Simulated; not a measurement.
Si2H5ClO2 (SMILES O[SiH2][SiH](O)Cl): methods side by side

Si2H5ClO2: 10 atoms, total charge 0, spin state singlet. As SMILES, `O[SiH2][SiH](O)Cl`. Geometry: relaxed at PBE0-D4/def2-TZVP. This is one conformer, not always the lowest.

```xyz
10

O    -0.9300    0.8706    1.7374
Si   -0.4474    1.3322    0.2289
Si    0.3411   -0.6024   -0.8438
O     0.8424   -1.5022    0.4435
Cl   -1.1634   -1.5908   -1.8570
H    -0.4811    0.1025    2.0987
H     0.6460    2.3450    0.2798
H    -1.6112    1.9310   -0.4681
H     1.4302   -0.4463   -1.8429
H     1.1986   -2.3792    0.2865
```

Each level gives the energy change with the O1–H6 bond stretched from 0.960 to 1.728 Å (eV). The values are calculated.

```json
{"level": "HF/cc-pVDZ (restricted)", "kind": "Hartree–Fock", "program": "unnamed code", "value (eV)": "4.74", "CPU time (all runs)": "11 s"}
{"level": "SVWN5/cc-pVDZ (restricted)", "kind": "LDA", "program": "unnamed code", "value (eV)": "3.45", "CPU time (all runs)": "14 s"}
{"level": "BLYP/cc-pVDZ (restricted)", "kind": "GGA", "program": "unnamed code", "value (eV)": "3.32", "CPU time (all runs)": "21 s"}
{"level": "PBE/cc-pVDZ (restricted)", "kind": "GGA", "program": "unnamed code", "value (eV)": "3.42", "CPU time (all runs)": "21 s"}
{"level": "r2SCAN/cc-pVDZ (restricted)", "kind": "meta-GGA", "program": "unnamed code", "value (eV)": "3.71", "CPU time (all runs)": "44 s"}
{"level": "PBE0/cc-pVDZ (restricted)", "kind": "global hybrid", "program": "unnamed code", "value (eV)": "3.89", "CPU time (all runs)": "28 s"}
{"level": "CAM-B3LYP/cc-pVDZ (restricted)", "kind": "range-separated hybrid", "program": "unnamed code", "value (eV)": "3.92", "CPU time (all runs)": "31 s"}
{"level": "MP2/cc-pVDZ (restricted)", "kind": "perturbation theory", "program": "unnamed code", "value (eV)": "3.89", "CPU time (all runs)": "14 s"}
{"level": "CCSD/cc-pVDZ (restricted)", "kind": "coupled cluster or CI", "program": "unnamed code", "value (eV)": "3.84", "CPU time (all runs)": "70 s"}
```

The first shape isn't each level's own minimum. The values span 3.32 to 4.74 eV. Times are those of the runs behind each value, whatever else they computed, on shared processors: orders of magnitude only.

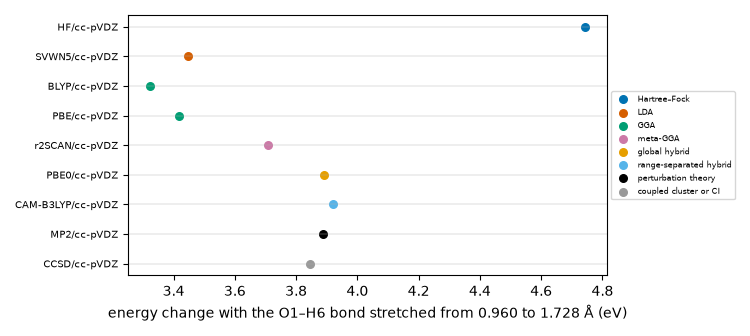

The values of the table, level by level.

Hardware used for the timed runs behind this: one thread of Arm Neoverse V2. The hosts were shared with other jobs. The program was a development build.
